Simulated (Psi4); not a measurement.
Run report: Si₂H₅, property calculation (part 1 of 2)

System: Si₂H₅, multiplicity 2, SMILES [SiH2][SiH3].
Method: BLYP/6-31G*, UKS, dispersion D3M(0), ddPCM solvent acetonitrile (Psi4 1.11).

The geometry comes from this level: PBE0-D4/def2-TZVP.

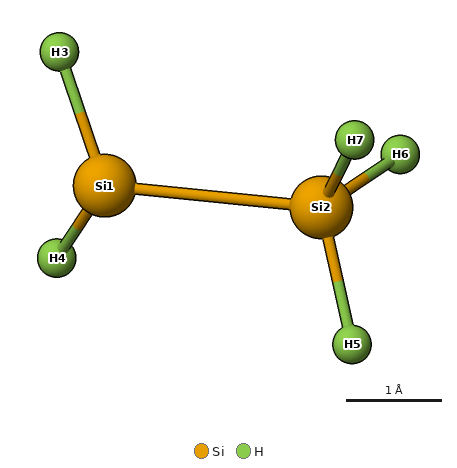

Fig. 1: The input geometry (ball-and-stick view, seen at a tilt; atoms are numbered from 1 in the order of the input). Bond lengths as drawn: H–Si 1.49 Å and Si–Si 2.32 Å.

Input (job.py):
```python
import psi4

psi4.set_memory('1600 MB')
psi4.set_num_threads(1)
psi4.set_output_file('psi4.out', False)

molecule = psi4.geometry("""
0 2
Si    -0.209600    -1.361200    -0.191100
Si     0.357900     0.889200    -0.062000
H     -0.002600    -2.123900     1.070300
H     -1.573600    -1.624600    -0.725600
H      0.210000     1.502800    -1.408000
H     -0.495800     1.643100     0.898600
H      1.774900     1.006800     0.372200
symmetry c1
""")

psi4.set_options({
    'reference': 'uks',
    'ddx': True,
    'ddx_model': 'pcm',
    'ddx_solvent': 'acetonitrile',
    'ddx_radii_set': 'uff',
})

e_tot, wfn = psi4.energy('blyp-d3mzero/6-31G*', molecule=molecule, return_wfn=True)
psi4.oeprop(wfn, 'WIBERG_LOWDIN_INDICES', 'MULTIPOLE(3)', 'QUADRUPOLE', 'LOWDIN_CHARGES', 'MAYER_INDICES', title='BLYP-D3MZERO')
print('E =', round(e_tot, 9))
```

Run as:
```bash
python job.py
```

Log:
```
Psi4 1.11 release

  PCM or DDX continuum solvation does not make use of molecular symmetry: further calculations in C1 point group.

   => Loading Basis Set <=

    Name: 6-31G*
    Role: ORBITAL
    Keyword: BASIS

   => BLYP-D3M: Empirical Dispersion <=

        s6 =       1.000000
        s8 =       1.841686
       sr6 =       1.279637
      beta =       0.014370

         ---------------------------------------------------------
                                   SCF
                              UKS Reference
                        1 Threads,   1525 MiB Core
         ---------------------------------------------------------

  ==> Geometry <==

    Molecular point group: c1
    Full point group: C1

    Geometry (in Angstrom), charge = 0, multiplicity = 2:

       Center              X                  Y                   Z               Mass
    ------------   -----------------  -----------------  -----------------  -----------------
         SI          -0.276184658802    -1.151376724967    -0.078433974974    27.976926534650
         SI           0.291315341198     1.099023275033     0.050666025026    27.976926534650
         H           -0.069184658802    -1.914076724967     1.182966025026     1.007825032230
         H           -1.640184658802    -1.414776724967    -0.612933974974     1.007825032230
         H            0.143415341198     1.712623275033    -1.295333974974     1.007825032230
         H           -0.562384658802     1.852923275033     1.011266025026     1.007825032230
         H            1.708315341198     1.216623275033     0.484866025026     1.007825032230

  Running in c1 symmetry.

  Rotational constants: A =      1.77219  B =      0.17925  C =      0.17481 [cm^-1]
  Rotational constants: A =  53128.88996  B =   5373.81483  C =   5240.81142 [MHz]
  Nuclear repulsion =   82.797384022765954

  Charge       = 0
  Multiplicity = 2
  Electrons    = 33
  Nalpha       = 17
  Nbeta        = 16

  ==> Algorithm <==

  SCF Algorithm Type is DF.
  DIIS enabled.
  MOM disabled.
  Fractional occupation disabled.
  Guess Type is SAD.
  Energy threshold   = 1.00e-06
  Density threshold  = 1.00e-06
  Integral threshold = 1.00e-12

  ==> Primary Basis <==

  Basis Set: 6-31G*
    Blend: 6-31G*
    Number of shells: 26
    Number of basis functions: 48
    Number of Cartesian functions: 48
    Spherical Harmonics?: false
    Max angular momentum: 2

  ==> DFT Potential <==

   => LibXC <=

    Version 7.1.2

   => Composite Functional: BLYP-D3MZERO2B <=

    BLYP GGA Exchange-Correlation Functional

    Deriv               =              1
    GGA                 =           TRUE
    Meta                =          FALSE

    Exchange Hybrid     =          FALSE
    MP2 Hybrid          =          FALSE

   => Exchange Functionals <=

    1.0000     XC_GGA_X_B88

   => Correlation Functionals <=

    1.0000     XC_GGA_C_LYP

   => LibXC Density Thresholds  <==

    XC_GGA_C_LYP:  1.00E-14
    XC_GGA_X_B88:  1.00E-15

   => Molecular Quadrature <=

    Radial Scheme          =       TREUTLER
    Pruning Scheme         =           NONE
    Nuclear Scheme         =       TREUTLER

    Blocking Scheme        =         OCTREE
    BS radius alpha        =              1
    Pruning alpha          =              1
    Radial Points          =             75
    Spherical Points       =            302
    Total Points           =         151947
    Total Blocks           =           1177
    Max Points             =            256
    Max Functions          =             47
    Weights Tolerance      =       1.00E-15

   => Loading Basis Set <=

    Name: (6-31G* AUX)
    Role: JKFIT
    Keyword: DF_BASIS_SCF

  +----------------------------------------------------------------+
  |                                                                |
  |                        888      888 Y8b    d8Y                 |
  |                        888      888  Y8b  d8Y                  |
  |                        888      888   Y8888Y                   |
  |                    .d88888  .d88888    Y88Y                    |
  |                   d88  888 d88  888    d88b                    |
  |                   888  888 888  888   d8888b                   |
  |                   Y88b 888 Y88b 888  d8Y  Y8b                  |
  |                     Y88888   Y88888 d8Y    Y8b                 |
  |                                                                |
  |                              |
  |                         Version: 0.7.0                         |
  |                                                                |
  +----------------------------------------------------------------+
    enable_fmm              = True
    eta                     = 0.1
    fmm_local_lmax          = 6
    fmm_multipole_lmax      = 9
    incore                  = False
    jacobi_n_diis           = 20
    lmax                    = 9
    logfile                 =
    maxiter                 = 100
    n_lebedev               = 302
    n_proc                  = 1
    shift                   = 0.0
    solvent_kappa           = 0.0
    solvent_epsilon         = 35.688
    solvent_epsilon_optical = 1.806
    tol                     = 1e-08

    DDX numerical integration setup:

    dft_block_scheme     = ATOMIC
    dft_nuclear_scheme   = BECKE
    dft_pruning_scheme   = ROBUST
    dft_radial_points    = 35
    dft_radial_scheme    = BECKE
    dft_spherical_points = 110

    Cavity sphere setup (in Angstrom):

    Charge       X            Y            Z          Radius
    ------   ----------   ----------   ----------   ----------
     14.00    -0.276185    -1.151377    -0.078434     2.362250
     14.00     0.291315     1.099023     0.050666     2.362250
      1.00    -0.069185    -1.914077     1.182966     1.587300
      1.00    -1.640185    -1.414777    -0.612934     1.587300
      1.00     0.143415     1.712623    -1.295334     1.587300
      1.00    -0.562385     1.852923     1.011266     1.587300
      1.00     1.708315     1.216623     0.484866     1.587300

    Cavity sphere setup (in Bohr):

    Charge       X            Y            Z          Radius
    ------   ----------   ----------   ----------   ----------
     14.00    -0.521913    -2.175787    -0.148219     4.464006
     14.00     0.550506     2.076853     0.095745     4.464006
      1.00    -0.130740    -3.617081     2.235482     2.999562
      1.00    -3.099500    -2.673541    -1.158277     2.999562
      1.00     0.271016     3.236389    -2.447826     2.999562
      1.00    -1.062753     3.501518     1.911016     2.999562
      1.00     3.228248     2.299085     0.916264     2.999562

  ==> Integral Setup <==

  DFHelper Memory: AOs need 0.008 GiB; user supplied 0.935 GiB.
  SCF_SUBTYPE=INCORE selected. In-core MEM_DF algorithm will be used.
  Using in-core AOs.

  ==> MemDFJK: Density-Fitted J/K Matrices <==

    J tasked:                   Yes
    K tasked:                    No
    wK tasked:                   No
    Memory [MiB]:               957
    Algorithm:                 Core
    Schwarz Cutoff:           1E-12
    Mask sparsity (%):       0.0868
    Fitting Condition:        1E-10

   => Auxiliary Basis Set <=

  Basis Set: (6-31G* AUX)
    Blend: CC-PVDZ-JKFIT
    Number of shells: 117
    Number of basis functions: 385
    Number of Cartesian functions: 385
    Spherical Harmonics?: false
    Max angular momentum: 3

  Cached 100.0% of DFT collocation blocks in 0.182 [GiB].

  Minimum eigenvalue in the overlap matrix is 7.2154150488E-03.
  Reciprocal condition number of the overlap matrix is 1.3175325432E-03.
    Using symmetric orthogonalization.

  ==> Pre-Iterations <==

  SCF Guess: Superposition of Atomic Densities via on-the-fly atomic UHF (no occupation information).

   -------------------------
    Irrep   Nso     Nmo
   -------------------------
     A         48      48
   -------------------------
    Total      48      48
   -------------------------

  ==> Iterations <==

                           Total Energy        Delta E     RMS |[F,P]|

   @DF-UKS iter SAD:  -581.44675527875631   -5.81447e+02   0.00000e+00
   @DF-UKS iter   1:  -581.78923830740337   -3.42483e-01   6.03140e-03 DIIS/ADIIS
   @DF-UKS iter   2:  -581.82163981095630   -3.24015e-02   4.99663e-03 DIIS/ADIIS
   @DF-UKS iter   3:  -581.87104867222956   -4.94089e-02   7.29524e-04 DIIS/ADIIS
   @DF-UKS iter   4:  -581.87210769008550   -1.05902e-03   8.31546e-05 DIIS
   @DF-UKS iter   5:  -581.87212034920685   -1.26591e-05   3.20350e-05 DIIS
   @DF-UKS iter   6:  -581.87212238884376   -2.03964e-06   7.47582e-06 DIIS
   @DF-UKS iter   7:  -581.87212250965911   -1.20815e-07   1.31870e-06 DIIS
   @DF-UKS iter   8:  -581.87212251491792   -5.25881e-09   4.02746e-07 DIIS
  Energy and wave function converged.

  ==> Post-Iterations <==

   Electrons on quadrature grid:
      Nalpha   =   16.9999979835 ; deviation = -2.016e-06
      Nbeta    =   15.9999990839 ; deviation = -9.161e-07
      Ntotal   =   32.9999970674 ; deviation = -2.933e-06

   @Spin Contamination Metric:   1.936417882E-03
   @S^2 Expected:                7.500000000E-01
   @S^2 Observed:                7.519364179E-01
   @S   Expected:                5.000000000E-01
   @S   Observed:                5.000000000E-01

    Orbital Energies [Eh]
    ---------------------

    Alpha Occupied:

       1A    -65.485156     2A    -65.482386     3A     -5.058711
       4A     -5.056664     5A     -3.480650     6A     -3.475908
       7A     -3.475770     8A     -3.475080     9A     -3.474744
      10A     -3.474705    11A     -0.503745    12A     -0.441948
      13A     -0.321025    14A     -0.310862    15A     -0.298543
      16A     -0.268204    17A     -0.175411

    Alpha Virtual:

      18A      0.002076    19A      0.002466    20A      0.026501
      21A      0.064588    22A      0.080589    23A      0.082858
      24A      0.148695    25A      0.190362    26A      0.198537
      27A      0.203409    28A      0.221065    29A      0.231246
      30A      0.243767    31A      0.369459    32A      0.475079
      33A      0.485655    34A      0.558227    35A      0.622239
      36A      0.626665    37A      0.634659    38A      0.636163
      39A      0.648676    40A      0.659244    41A      0.806970
      42A      0.959449    43A      1.069168    44A      1.075671
      45A      1.093428    46A      1.098539    47A      2.759594
      48A      2.872245

    Beta Occupied:

       1A    -65.482562     2A    -65.482319     3A     -5.056588
       4A     -5.055818     5A     -3.475116     6A     -3.474681
       7A     -3.474672     8A     -3.473966     9A     -3.473890
      10A     -3.473334    11A     -0.496915    12A     -0.432250
      13A     -0.318251    14A     -0.307169    15A     -0.296572
      16A     -0.262317

    Beta Virtual:

      17A     -0.124199    18A      0.007290    19A      0.010186
      20A      0.038357    21A      0.067887    22A      0.089778
      23A      0.090936    24A      0.153949    25A      0.200848
      26A      0.201610    27A      0.207522    28A      0.223876
      29A      0.245608    30A      0.259677    31A      0.377225
      32A      0.488587    33A      0.502349    34A      0.572477
      35A      0.632988    36A      0.636394    37A      0.643003
      38A      0.647979    39A      0.662018    40A      0.687425
      41A      0.817913    42A      0.965409    43A      1.072204
      44A      1.083100    45A      1.096657    46A      1.102548
      47A      2.767550    48A      2.881156

    Final Occupation by Irrep:
              A
    DOCC [    16 ]
    SOCC [     1 ]
    NA   [    17 ]
    NB   [    16 ]

  @DF-UKS Final Energy:  -581.87212251491792

   => Energetics <=

    Nuclear Repulsion Energy =             82.7973840227659537
    One-Electron Energy =                -969.8117567159604278
    Two-Electron Energy =                 348.7347453926199137
    DFT Exchange-Correlation Energy =     -43.5878969971000529
    Empirical Dispersion Energy =          -0.0041760926651136
    VV10 Nonlocal Energy =                  0.0000000000000000
    DD Solvation Energy =                 -0.0004221245782049
    Total Energy =                       -581.8721225149179190

  UHF NO Occupations:
  HONO-2 :   15  A 1.9998562
  HONO-1 :   16  A 1.9993476
  HONO-0 :   17  A 1.0000000
  LUNO+0 :   18  A 0.0006524
  LUNO+1 :   19  A 0.0001438
  LUNO+2 :   20  A 0.0001308
  LUNO+3 :   21  A 0.0000388

Computation Completed

Properties will be evaluated at   0.000000,   0.000000,   0.000000 [a0]

Properties computed using the SCF density matrix

 Multipole Moments:

 ------------------------------------------------------------------------------------
     Multipole            Electronic (a.u.)      Nuclear  (a.u.)        Total (a.u.)
```

The Psi4 run behind this (7 atoms in its input) took 17 s of wall time on one thread of Intel Xeon Platinum 8259CL (Skylake/Cascade Lake). The host was shared with other jobs, which can slow a run.
